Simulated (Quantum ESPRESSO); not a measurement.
# Energy and gap at +3 % biaxial strain: 1T-CaBr2, 1 layer

**Set-up.** Quantum ESPRESSO 7.5 driven by ASE, PBE, GBRV ultrasoft, ESM (bc1); atomic heights clamped; cell area 15.844 Å² at zero strain.

```
strain (%)  energy (meV a cell)  gap on the mesh (eV)
        −3                44.70                 4.941
      −1.5                11.58                 4.990
         0                 0.00                 5.026
      +1.5                 7.78                 5.012
```

**Question.** What are energy and gap at +3 %, and how stiff is the sheet?

By hand: About zero, E'' = (11.58 + 7.78 − 2 × 0.00)/1.5² = 8.60 meV per %² and E' = (7.78 − 11.58)/3 = −1.27 meV per %. With E = A K ε², where K = (C11 + C22)/2 + C12 (C11 + C12 for a hexagonal sheet), K = 8.60 × 10/(2 × 15.844) × 16.02 = 44 N/m. The parabola gives E(+3 %) = 0.00 + 3 × (−1.27) + 4.5 × 8.60 = 34.9 meV. Continuing the last slope, the gap is 2 × 5.012 − 5.026 = 4.998 eV.

What the calculation gave: E = 32.9 meV and the gap 4.988 eV. The parabola misses by +2.0 meV, too high, since bonds soften under tension. The gap's line misses by +0.010 eV.

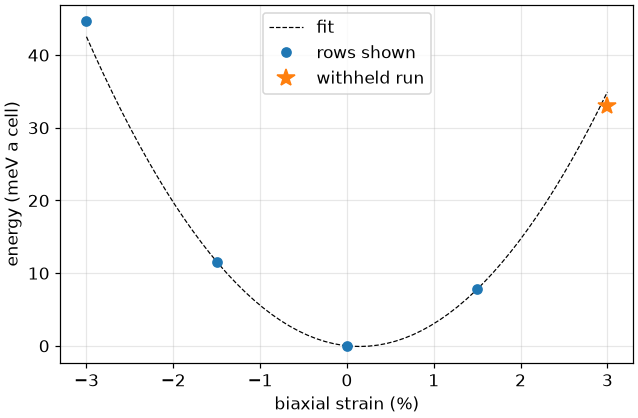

The rows shown, the fit and the withheld run.

**Limits.** Clamped heights stiffen sheets with several planes. Semilocal gap, no spin-orbit coupling.

Run time: 3.7 min on 4 MPI ranks of Arm Neoverse V2, shared host (Quantum ESPRESSO, whole script of 5 runs, PBE, CaBr2, k-mesh 12×12×1, cutoff 40 Ry).

[Logs are printed without paths, hosts, clocks, repeated set-up lines and the standing remarks that a program may print on its own settings, such as how far it seeks lower states.]
